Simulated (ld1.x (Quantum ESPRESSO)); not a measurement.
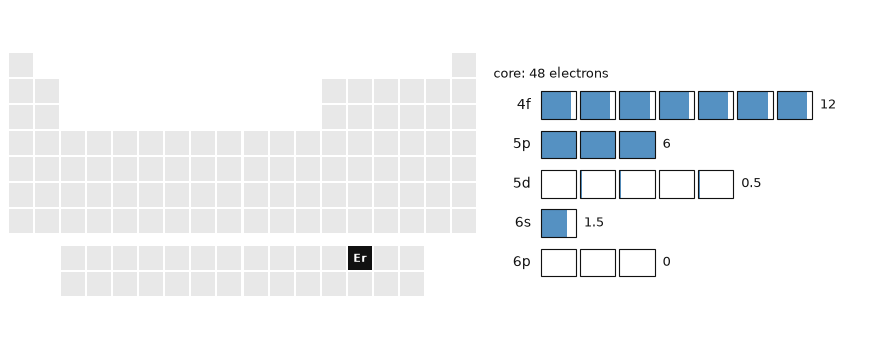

**Figure 1.** Left, the place of erbium in the periodic table; right, the valence shells of the reference configuration: a box for each of the 2l + 1 orbitals, shaded by the share of the shell that is filled, with the electron count at the right. The shells are those of the unaltered input.

# Pseudopotential generation for Er

System: erbium (Er, Z = 68), core [Kr] 4d10 5s2, reference valence 4f12 5p6 5d0.5 6s1.5 6p0, valence charge 20. (This line and the method describe the unaltered input from which the odd one was made.)
Method: TM potential, LDA (PZ), fully relativistic, made with ld1.x (Quantum ESPRESSO) 7.5.

### What the run reported

- outcome: refused by the program
- hardware: 1 CPU thread, shared host

### What went wrong

The input is odd on purpose: an energy typed for the occupied state 4F. The generator stopped with the message “ld1_readin: unbound states must be empty”.

### The input
```
 &input
   title='Er', zed=68., rel=2, dft='PZ', iswitch=3,
   config='[Xe] 4f12 5d0.5 6s1.5 6p0', rel_dist='average',
   nld=7, rlderiv=3.70, eminld=-4.0, emaxld=5.0, deld=0.02
 /
 &inputp
   pseudotype=2, tm=.true., lloc=0,
   nlcc=.false.,
   file_pseudopw='Er.UPF', file_wfcaegen='ae.wfc', file_wfcncgen='nc.wfc', file_beta='beta', file_chi='chi'
 /
4
5P  2  1   6.00   0.00  2.15  2.15  0.0
5D  3  2   0.50   0.00  3.40  3.40  0.0
4F  4  3  12.00   0.30  1.35  1.35  0.0
6S  1  0   1.50   0.00  2.60  2.60  0.0
 &test
   configts(1)='4f12 5p6 5d0.5 6s1.5 6p0'
 /
```

Run as:
```bash
ld1.x < Er.in > Er.out
```

### Log
```
     Program LD1 v.7.5

 %%%%%%%%%%%%%%%%%%%%%%%%%%%%%%%%%%%%%%%%%%%%%%%%%%%%%%%%%%%%%%%%%%%%%%%%%%%%%%
     Error in routine ld1_readin (1):
     unbound states must be empty
 %%%%%%%%%%%%%%%%%%%%%%%%%%%%%%%%%%%%%%%%%%%%%%%%%%%%%%%%%%%%%%%%%%%%%%%%%%%%%%

     stopping ...
```

The calculation behind this lasted 0.02 s of wall time on one thread (processor not recorded).
